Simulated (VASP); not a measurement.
**The low-index faces of Sc**

Which face of Sc is cheapest, and which holds its electrons hardest?

Program: VASP 6.6.1. Level of theory: PBE; plane waves and PAW (Sc_sv). Results are calculated unless marked as measured.

## 1. The starting structure

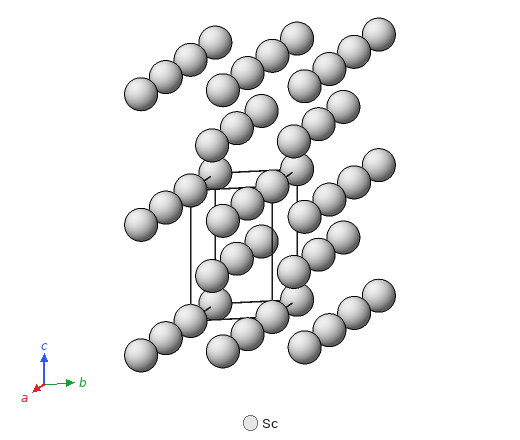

The starting structure, seen slightly off an axis (scandium white). 3×2×2 cells are drawn. Some periodic images of atoms are drawn too.

Structure file:

```xyz
2
Lattice="3.3100 0.0000 0.0000 -1.6550 2.8665 0.0000 0.0000 0.0000 5.2761" Properties=species:S:1:pos:R:3 pbc="T T T"
Sc    0.0000    0.0000    0.0000
Sc    0.0000    1.9110    2.6381
```

## 2. The bulk reference, job relaxation, k-mesh 13×13×8

The bulk crystal is relaxed first, so that the slabs are cut at this functional's lattice.

The input, INCAR:

```
SYSTEM = Sc
PREC = Accurate
ENCUT = 420
EDIFF = 1E-06
NELM = 120
ISMEAR = 1
SIGMA = 0.15
LREAL = .FALSE.
ALGO = Normal
GGA = PE
NBANDS = 17
LASPH = .TRUE.
LORBIT = 11
LWAVE = .FALSE.
LCHARG = .FALSE.
KPAR = 4
IBRION = 2
NSW = 30
ISIF = 3
EDIFFG = -0.01
POTIM = 0.4
```

The input, POSCAR:

```
Sc
1.0
    3.3100000000      0.0000000000      0.0000000000
   -1.6550000000      2.8665440865      0.0000000000
    0.0000000000      0.0000000000      5.2761400000
Sc
2
Direct
    0.0000000000      0.0000000000      0.0000000000
    0.3333333333      0.6666666667      0.5000000000
```

The input, KPOINTS:

```
Automatic mesh
0
Gamma
13 13 8
0 0 0
```

PAW data sets: Sc_sv (PBE family, release 64).

The run is started by

```
> mpirun -np 4 vasp_std
```

The log of the run:

```text
[banner, memory and clock lines left out]
running    4 mpi-ranks, on    1 nodes
 distrk:  each k-point on    1 cores,    4 groups
 distr:  one band on    1 cores,    1 groups

 POSCAR found type information on POSCAR Sc
 POSCAR found :  1 types and       2 ions
 LDA part: xc-table for (Slater+PW92), standard interpolation
 POSCAR, INCAR and KPOINTS ok, starting setup
 FFT: planning ... GRIDC
 FFT: planning ... GRID_SOFT
 FFT: planning ... GRID
 WAVECAR not read
 entering main loop
       N       E                     dE             d eps       ncg     rms          rms(c)
DAV:   1     0.263977149380E+03    0.26398E+03   -0.94393E+03  3578   0.115E+03
DAV:   2    -0.106552995044E+01   -0.26504E+03   -0.26183E+03  4202   0.545E+02
DAV:   3    -0.137170246444E+02   -0.12651E+02   -0.12231E+02  5786   0.129E+02
DAV:   4    -0.139136557359E+02   -0.19663E+00   -0.19603E+00  5186   0.155E+01
DAV:   5    -0.139174454135E+02   -0.37897E-02   -0.37891E-02  6028   0.211E+00    0.748E+00
DAV:   6    -0.126582027818E+02    0.12592E+01   -0.29314E+00  4604   0.196E+01    0.223E+00
DAV:   7    -0.125018938159E+02    0.15631E+00   -0.71272E-01  4714   0.876E+00    0.881E-01
DAV:   8    -0.124920923307E+02    0.98015E-02   -0.33084E-02  4910   0.239E+00    0.264E-01
DAV:   9    -0.124902805606E+02    0.18118E-02   -0.98739E-03  4842   0.107E+00    0.213E-02
DAV:  10    -0.124902977185E+02   -0.17158E-04   -0.12747E-04  5869   0.156E-01    0.908E-03
DAV:  11    -0.124902915292E+02    0.61893E-05   -0.40233E-06  4391   0.227E-02    0.237E-03
DAV:  12    -0.124902941208E+02   -0.25916E-05   -0.50409E-07  3396   0.929E-03    0.101E-03
DAV:  13    -0.124902939324E+02    0.18838E-06   -0.68649E-08  2745   0.461E-03
   1 F= -.12490294E+02 E0= -.12489307E+02  d E =-.124903E+02
 curvature:   0.00 expect dE= 0.000E+00 dE for cont linesearch  0.000E+00
 trial: gam= 0.00000 g(F)=  0.709E-48 g(S)=  0.777E-02 ort = 0.000E+00 (trialstep = 0.100E+01)
 search vector abs. value=  0.777E-02
 bond charge predicted
       N       E                     dE             d eps       ncg     rms          rms(c)
DAV:   1    -0.125483077199E+02   -0.58014E-01   -0.20972E+00  5014   0.261E+01    0.159E+00
DAV:   2    -0.125016504600E+02    0.46657E-01   -0.17316E-01  4811   0.564E+00    0.556E-01
DAV:   3    -0.124959162442E+02    0.57342E-02   -0.20391E-02  5858   0.180E+00    0.223E-01
DAV:   4    -0.124954887402E+02    0.42750E-03   -0.14831E-03  6837   0.450E-01    0.309E-02
DAV:   5    -0.124954875879E+02    0.11523E-05   -0.64292E-05  4844   0.954E-02    0.117E-02
DAV:   6    -0.124954866230E+02    0.96498E-06   -0.88124E-06  6041   0.472E-02
   2 F= -.12495487E+02 E0= -.12494476E+02  d E =-.519269E-02
[...]
3 F= -.12496113E+02 E0= -.12495077E+02  d E =-.581948E-02
[...]
4 F= -.12496952E+02 E0= -.12495871E+02  d E =-.838368E-03
 trial-energy change:   -0.000838  1 .order   -0.000846   -0.001309   -0.000382
 step:   1.5865(harm=  1.5540)  dis= 0.00000  next Energy=   -12.497036 (dE=-0.922E-03)
 bond charge predicted
       N       E                     dE             d eps       ncg     rms          rms(c)
DAV:   1    -0.124979428731E+02   -0.99205E-03   -0.68197E-02  4495   0.515E+00    0.232E-01
DAV:   2    -0.124972779413E+02    0.66493E-03   -0.68338E-03  5419   0.136E+00    0.111E-01
DAV:   3    -0.124970369202E+02    0.24102E-03   -0.79402E-04  6305   0.356E-01    0.361E-02
DAV:   4    -0.124970241583E+02    0.12762E-04   -0.63193E-05  5569   0.943E-02    0.126E-02
DAV:   5    -0.124970229009E+02    0.12574E-05   -0.55177E-06  4686   0.311E-02    0.417E-03
DAV:   6    -0.124970234853E+02   -0.58441E-06   -0.73923E-07  2463   0.151E-02
   5 F= -.12497023E+02 E0= -.12495934E+02  d E =-.910070E-03
 curvature:  -0.91 expect dE=-0.947E-06 dE for cont linesearch -0.110E-06
 trial: gam=-0.00128 g(F)=  0.338E-47 g(S)=  0.104E-05 ort =-0.130E-04 (trialstep = 0.120E+01)
 search vector abs. value=  0.108E-05
 reached required accuracy - stopping structural energy minimisation
```

Run time: 29 s. Hardware: 4 MPI ranks of AMD EPYC 9R45, shared host; peak memory 0.68 GiB; 1.7 min of CPU time.

Lines that name or quote the potential files are left out of all logs, and their timing lines are given in words.

OUTCAR, selected parts (step 2):

```text
ion  position               nearest neighbor table
   1  0.000  0.000  0.000-   2 3.26   2 3.26   2 3.26   2 3.26   2 3.26   2 3.26
   2  0.333  0.667  0.500-   1 3.26   1 3.26   1 3.26   1 3.26   1 3.26   1 3.26

  LATTYP: Found a hexagonal cell.
 ALAT       =     3.3100000000
 C/A-ratio  =     1.5940000000

 Subroutine GETGRP returns: Found 24 space group operations
 (whereof 12 operations were pure point group operations)

The static configuration has the point symmetry D_3h.
 The point group associated with its full space group is D_6h.

 Found    105 irreducible k-points:

   k-points           NKPTS =    105   k-points in BZ     NKDIM =    105   number of bands    NBANDS=     17

   dimension x,y,z NGX =    24 NGY =   24 NGZ =   36
   dimension x,y,z NGXF=    48 NGYF=   48 NGZF=   72

   ENCUT  =  420.0 eV  30.87 Ry    5.56 a.u.   5.53  5.53  8.82*2*pi/ulx,y,z

   NELECT =      22.0000    total number of electrons

 k-points in reciprocal lattice and weights: Automatic mesh
   0.00000000  0.00000000  0.00000000       0.001
   0.07692308  0.00000000  0.00000000       0.004
   0.15384615  0.00000000  0.00000000       0.004
   0.23076923  0.00000000  0.00000000       0.004
   0.30769231  0.00000000  0.00000000       0.004
   0.38461538  0.00000000  0.00000000       0.004
   0.46153846  0.00000000  0.00000000       0.004
   0.07692308  0.07692308  0.00000000       0.004
   0.15384615  0.07692308  0.00000000       0.009
[...]
0.38461538  0.23076923  0.50000000       0.004
   0.30769231  0.30769231  0.50000000       0.004

 average (electrostatic) potential at core
       1 -47.2482       2 -47.2482

 E-fermi :   3.6836

 k-point     1 :       0.0000    0.0000    0.0000
  band No.  band energies     occupation
    ...
      6     -24.1536      2.00000
      7     -24.1536      2.00000
      8     -24.1223      2.00000
      9      -1.4454      2.00000
     10       2.0541      2.00000
     11       4.3165     -0.00000
     12       5.2732     -0.00000
     13       5.2732     -0.00000
     14       5.5491     -0.00000
     15       5.7264     -0.00000
    ...

 k-point     2 :       0.0769    0.0000    0.0000
  band No.  band energies     occupation
    ...
      6     -24.1690      2.00000
      7     -24.1554      2.00000
      8     -24.1260      2.00000
      9      -1.3167      2.00000
     10       2.1604      2.00000
     11       4.1994     -0.00001
     12       5.0440     -0.00000
     13       5.3664     -0.00000
     14       5.6385     -0.00000
     15       5.7203     -0.00000
    ...

 k-point     3 :       0.1538    0.0000    0.0000
  band No.  band energies     occupation
    ...
      6     -24.2109      2.00000
      7     -24.1608      2.00000
      8     -24.1372      2.00000
      9      -0.9413      2.00000
     10       2.4499      2.00000
     11       3.9214     -0.04748
     12       4.6449     -0.00000
     13       5.4363     -0.00000
     14       5.6379     -0.00000
     15       5.6795     -0.00000
    ...

  Total        0.0009248      0.0009248      0.0072262      0.0000000      0.0000000     -0.0000000
  in kB        0.0300843      0.0300843      0.2350758      0.0000000      0.0000000     -0.0000000
  external PRESSURE =       0.0984148 kB  Pullay stress =       0.0000000 kB

  energy-cutoff  :      420.00
  volume of cell :       49.25
      direct lattice vectors                 reciprocal lattice vectors
     3.320208795  0.000000000  0.000000000     0.301185878  0.173889748  0.000000000
    -1.660104398  2.875385163 -0.000000000     0.000000000  0.347779495 -0.000000000
    -0.000000000  0.000000000  5.158856915    -0.000000000  0.000000000  0.193841391

 POSITION                                       TOTAL-FORCE (eV/Angst)
 -----------------------------------------------------------------------------------
      0.00000      0.00000      0.00000         0.000000     -0.000000     -0.000000
     -0.00000      1.91692      2.57943        -0.000000      0.000000      0.000000
 -----------------------------------------------------------------------------------
    total drift:                                0.000000     -0.000000     -0.000000

  FREE ENERGIE OF THE ION-ELECTRON SYSTEM (eV)
  ---------------------------------------------------
  free  energy   TOTEN  =       -12.4970234853 eV

  energy  without entropy=      -12.4937562888  energy(sigma->0) =      -12.49593442

 reached required accuracy - stopping structural energy minimisation

 total charge
# of ion       s       p       d       tot
------------------------------------------
    1        2.274   6.103   1.003   9.380
    2        2.274   6.103   1.003   9.380
--------------------------------------------------
tot          4.549  12.205   2.005  18.759

[... 3 further parts left out ...]
```

The run keeps the 24 symmetry operations of its start, so it cannot find a distortion of lower symmetry.

Relaxation path:

| step | energy less that of the first step (eV) | largest force (eV/Å) | pressure (GPa) | volume (Å³) |
| --- | --- | --- | --- | --- |
| 1 | 0.0000 | 0.0000 | -0.81 | 50.06 |
| 2 | -0.0052 | 0.0000 | -0.05 | 49.33 |
| 3 | -0.0058 | 0.0000 | 0.36 | 48.96 |
| 4 | -0.0067 | 0.0000 | 0.11 | 49.16 |
| 5 | -0.0067 | 0.0000 | 0.01 | 49.25 |

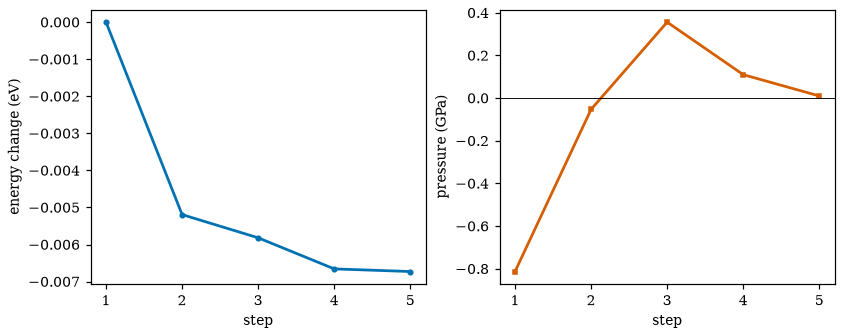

Energy and pressure along the relaxation.

| conventional cell, symmetrised | before | after | change |
| --- | --- | --- | --- |
| a (Å) | 3.310 | 3.320 | +0.3 % |
| b (Å) | 3.310 | 3.320 | +0.3 % |
| c (Å) | 5.276 | 5.159 | -2.2 % |
| volume (Å³/atom) | 25.03 | 24.63 | -1.6 % |

Final coordinates:

```xyz
2
Lattice="3.3202 0.0000 0.0000 -1.6601 2.8754 0.0000 0.0000 0.0000 5.1589" Properties=species:S:1:pos:R:3 pbc="T T T"
Sc    0.0000    0.0000    0.0000
Sc    0.0000    1.9169    2.5794
```

Numbers from this step:

```
electronic cycles       : 37
electrons               : 22
free energy (TOTEN)     : -12.50 eV
energy at zero smearing : -12.50 eV
Fermi energy            : 3.684 eV
metallic                : yes
```

The run ended after 5 ionic steps, 0.007 eV below its first step, once forces and stress met EDIFFG = -0.01.

Energy at zero smearing: -12.49593 eV.

## 3. The bulk reference, job self-consistent run, k-mesh 16×16×9

The input, INCAR:

```
SYSTEM = Sc
PREC = Normal
ENCUT = 320
EDIFF = 1E-06
NELM = 120
ISMEAR = 1
SIGMA = 0.15
LREAL = .FALSE.
ALGO = Fast
GGA = PE
NBANDS = 17
LASPH = .TRUE.
LORBIT = 11
LWAVE = .FALSE.
LCHARG = .FALSE.
KPAR = 4
```

The input, POSCAR:

```
Sc
1.0
    3.3202087953      0.0000000000      0.0000000000
   -1.6601043976      2.8753851626      0.0000000000
    0.0000000000      0.0000000000      5.1588569146
Sc
2
Direct
    0.0000000000      0.0000000000      0.0000000000
    0.3333333333      0.6666666667      0.5000000000
```

The input, KPOINTS:

```
Automatic mesh
0
Gamma
16 16 9
0 0 0
```

The run is started by

```
> mpirun -np 4 vasp_std
```

The log of the run:

```text
[... set-up lines as in an earlier step ...]
 entering main loop
       N       E                     dE             d eps       ncg     rms          rms(c)
DAV:   1     0.213600039824E+03    0.21360E+03   -0.85571E+03  5236   0.954E+02
DAV:   2    -0.595849180534E+01   -0.21956E+03   -0.21760E+03  6068   0.514E+02
DAV:   3    -0.137693575853E+02   -0.78109E+01   -0.75468E+01  8367   0.974E+01
DAV:   4    -0.138834317102E+02   -0.11407E+00   -0.11314E+00  7402   0.112E+01
DAV:   5    -0.138856463389E+02   -0.22146E-02   -0.22127E-02  8707   0.150E+00    0.755E+00
RMM:   6    -0.125850647179E+02    0.13006E+01   -0.18443E+00  5282   0.181E+01    0.261E+00
RMM:   7    -0.125149766075E+02    0.70088E-01   -0.34090E+00  6671   0.141E+01    0.143E+00
RMM:   8    -0.124876337430E+02    0.27343E-01   -0.20709E-01  5524   0.540E+00    0.531E-01
RMM:   9    -0.124945661326E+02   -0.69324E-02   -0.11669E-01  7194   0.207E+00    0.129E-01
RMM:  10    -0.124959407876E+02   -0.13747E-02   -0.19950E-02  7420   0.805E-01    0.574E-02
RMM:  11    -0.124963020398E+02   -0.36125E-03   -0.47554E-03  7640   0.452E-01    0.302E-02
RMM:  12    -0.124964363013E+02   -0.13426E-03   -0.14140E-03  8363   0.196E-01    0.636E-03
RMM:  13    -0.124964797848E+02   -0.43483E-04   -0.37264E-04  7564   0.875E-02    0.987E-03
RMM:  14    -0.124964787676E+02    0.10172E-05   -0.73721E-05  6838   0.514E-02    0.316E-03
RMM:  15    -0.124964816613E+02   -0.28937E-05   -0.24856E-05  6328   0.281E-02    0.184E-03
RMM:  16    -0.124964814830E+02    0.17829E-06   -0.61780E-06  5802   0.204E-02
   1 F= -.12496481E+02 E0= -.12495993E+02  d E =-.146547E-02
```

Wall time 7.2 s (4 MPI ranks); peak memory 0.51 GiB.

OUTCAR, selected parts (step 3):

```text
  LATTYP: Found a hexagonal cell.
 ALAT       =     3.3202087953
 C/A-ratio  =     1.5537748475

 Found    150 irreducible k-points:

   k-points           NKPTS =    150   k-points in BZ     NKDIM =    150   number of bands    NBANDS=     17

   dimension x,y,z NGX =    16 NGY =   16 NGZ =   24
   dimension x,y,z NGXF=    32 NGYF=   32 NGZF=   48

   ENCUT  =  320.0 eV  23.52 Ry    4.85 a.u.   4.84  4.84  7.52*2*pi/ulx,y,z

   NELECT =      22.0000    total number of electrons

 E-fermi :   3.6870

 k-point     1 :       0.0000    0.0000    0.0000
  band No.  band energies     occupation
    ...
      6     -24.1522      2.00000
      7     -24.1522      2.00000
      8     -24.1203      2.00000
      9      -1.4443      2.00000
     10       2.0563      2.00000
     11       4.3188     -0.00000
     12       5.2759     -0.00000
     13       5.2759     -0.00000
     14       5.5518     -0.00000
     15       5.7289     -0.00000
    ...

 k-point     2 :       0.0625    0.0000    0.0000
  band No.  band energies     occupation
    ...
      6     -24.1625      2.00000
      7     -24.1534      2.00000
      8     -24.1228      2.00000
      9      -1.3592      2.00000
     10       2.1271      2.00000
     11       4.2399     -0.00000
     12       5.1101     -0.00000
     13       5.3375     -0.00000
     14       5.6577     -0.00000
     15       5.6909     -0.00000
    ...

  Total       -0.1293204     -0.1293204     -0.1311253     -0.0000000      0.0000000     -0.0000000
  in kB       -4.2069049     -4.2069049     -4.2656188     -0.0000000      0.0000000     -0.0000000
  external PRESSURE =      -4.2264762 kB  Pullay stress =       0.0000000 kB

  energy-cutoff  :      320.00
  volume of cell :       49.25
      direct lattice vectors                 reciprocal lattice vectors
     3.320208795  0.000000000  0.000000000     0.301185878  0.173889748  0.000000000
    -1.660104398  2.875385163  0.000000000     0.000000000  0.347779495  0.000000000
     0.000000000  0.000000000  5.158856915     0.000000000  0.000000000  0.193841391

 POSITION                                       TOTAL-FORCE (eV/Angst)
 -----------------------------------------------------------------------------------
      0.00000      0.00000      0.00000         0.000000     -0.000000      0.000000
     -0.00000      1.91692      2.57943         0.000000      0.000000      0.000000
 -----------------------------------------------------------------------------------
    total drift:                                0.000000     -0.000000     -0.000000

  FREE ENERGIE OF THE ION-ELECTRON SYSTEM (eV)
  ---------------------------------------------------
  free  energy   TOTEN  =       -12.4964814830 eV

  energy  without entropy=      -12.4950160088  energy(sigma->0) =      -12.49599299

 total charge
# of ion       s       p       d       tot
------------------------------------------
    1        2.274   6.103   1.001   9.379
    2        2.274   6.103   1.001   9.379
--------------------------------------------------
tot          4.549  12.206   2.002  18.757

[... 2 parts as in an earlier step ...]

[... 7 further parts left out ...]
```

This step gave:

```
electronic cycles : 16
Fermi energy      : 3.687 eV
```

Energy at zero smearing: -12.49599 eV.

The run ends at a pressure of -0.42 GPa.

(Part 1 of 5 ends here.)

[Lines on the potential files, build, host, timing and source positions are cut from VASP's logs without a mark.]

[Logs are printed without paths, hosts, clocks, repeated set-up lines and the standing remarks that a program may print on its own settings, such as how far it seeks lower states.]

[Hosts, paths, dates, database ids (printed as entryN), source tags and the programs' standing remarks are cut or masked in the printed files.]

[Runs that stopped without an error message from VASP are left out.]

[In band tables of VASP the shares of atoms and orbitals are scaled to a sum of 1 inside the atoms' spheres.]
